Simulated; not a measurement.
# Single-point calculation, with input and output: AlBNH$_{4}$F (charge +1)

System: AlBNH$_{4}$F, charge +1, multiplicity 2.
Method: CCSD(T)/def2-SVP, UHF.

The geometry was optimised with r2SCAN/def2-SVP.

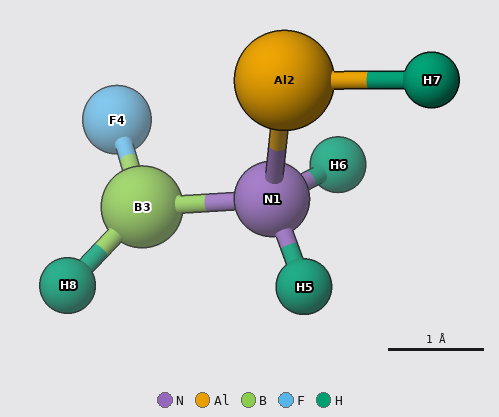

**Figure 1.** The input geometry (ball-and-stick view, seen at a tilt; atoms are numbered from 1 in the order of the input). Sticks mark near contacts. Bond lengths as drawn: Al–H 1.59 Å, Al–N 2.07 Å, B–F 1.30 Å, B–H 1.20 Å, B–N 1.50 Å and H–N 1.03 Å.

### The input
```yaml
crystal:
  periodic: [false, false, false]
  atoms:
    - {symbol: N, position_ang: [-0.185703, 0.312922, -0.066546]}
    - {symbol: Al, position_ang: [0.646410, -0.162373, 1.769302]}
    - {symbol: B, position_ang: [0.181177, -0.619565, -1.185160]}
    - {symbol: F, position_ang: [-0.578117, -1.670097, -1.302515]}
    - {symbol: H, position_ang: [0.096625, 1.282984, -0.269130]}
    - {symbol: H, position_ang: [-1.206200, 0.327525, 0.090746]}
    - {symbol: H, position_ang: [-0.007154, 0.882871, 2.770147]}
    - {symbol: H, position_ang: [1.145163, -0.411368, -1.862644]}
basis:
  gaussian:
    orbitals: def2-SVP
total_charge: 1
magnetization:
  spin_polarized: true
  initial_magnetization: 1
correlation:
  method: ccsd_t
  frozen_orbitals: {Al: 5, B: 1, F: 1, H: 0, "N": 1}
scf:
  omitted_lower_state_checks: [cluster_reference, increment]
```

Launched with:
```bash
dft run run.yaml --threads 1 --pin off --max-ram 3480MiB --events-out events.jsonl --progress --plain --runs-dir runs
```

### Log
```
Functional definition: HF
  name "HF"
  exchange = exact_x
  correlation = 0
these checks for a lower state are left out or cut short: cluster_reference, increment
779 factors; integrals over basis functions are off by at most 1.2e-3 eV
mean field evaluation 1: about -11488.7529 eV, gradient 3.8e1 eV
mean field evaluation 2: about -11488.8296 eV, gradient 3.8e1 eV
mean field evaluation 4: about -11495.1748 eV, gradient 2.6e0 eV
mean field evaluation 8: about -11495.3105 eV, gradient 2.4e-1 eV
mean field evaluation 16: about -11495.3126 eV, gradient 1.1e-6 eV
mean field -11495.31261485 eV, -422.4449467931 hartree, gradient 1.1e-6 eV, S^2 0.756162; 2 other end points of the search recorded, 0 dependent functions left out
8 core orbitals not correlated: weight in the atoms' cores, before any rotation towards them, 1.000 or more for the frozen orbitals, at most 0.000 for the correlated occupied ones
reference -11495.31261485 eV, -422.4449467931 hartree; 11, 10 occupied and 61, 62 virtual orbitals, 779 factors
second order -12.94000496 eV of doubles, -0.00000000 eV of singles
cycle   1  -13.36958669 eV  change   -4.3e-1 eV  update   8.7e-2
cycle   2  -13.71360938 eV  change   -3.4e-1 eV  update   2.8e-2
cycle   3  -13.81811105 eV  change   -1.0e-1 eV  update   1.7e-2
cycle   4  -13.81629859 eV  change    1.8e-3 eV  update   5.4e-3
cycle   5  -13.81419618 eV  change    2.1e-3 eV  update   2.5e-3
cycle   6  -13.81506767 eV  change   -8.7e-4 eV  update   1.2e-3
cycle   7  -13.81521882 eV  change   -1.5e-4 eV  update   5.1e-4
cycle   8  -13.81523105 eV  change   -1.2e-5 eV  update   2.1e-4
cycle   9  -13.81530118 eV  change   -7.0e-5 eV  update   7.5e-5
cycle  10  -13.81529953 eV  change    1.7e-6 eV  update   2.9e-5
cycle  11  -13.81529941 eV  change    1.1e-7 eV  update   1.3e-5
perturbative correction -0.30433238 eV, -0.0111840088 hartree
Total energy: -11509.43224665 eV, -422.9638336910 hartree
Checks for a lower state left out: cluster_reference, increment
```

### Key numbers

```tsv
quantity	value
outcome	converged
total energy	−422.963834 hartree
SCF energy	−422.444947 hartree
MP2 energy	−422.920483 hartree
CCSD energy	−422.952650 hartree
correlation energy	−0.518887 hartree
(T) correction	−0.011184 hartree
basis functions	80
T1 diagnostic	0.014
⟨S²⟩	0.756
SCF solution under orbital rotations	stable
hardware	1 thread of Arm Neoverse V1, 24 GiB of memory available, shared host
wall time	14 s
peak memory	0.43 GiB
```
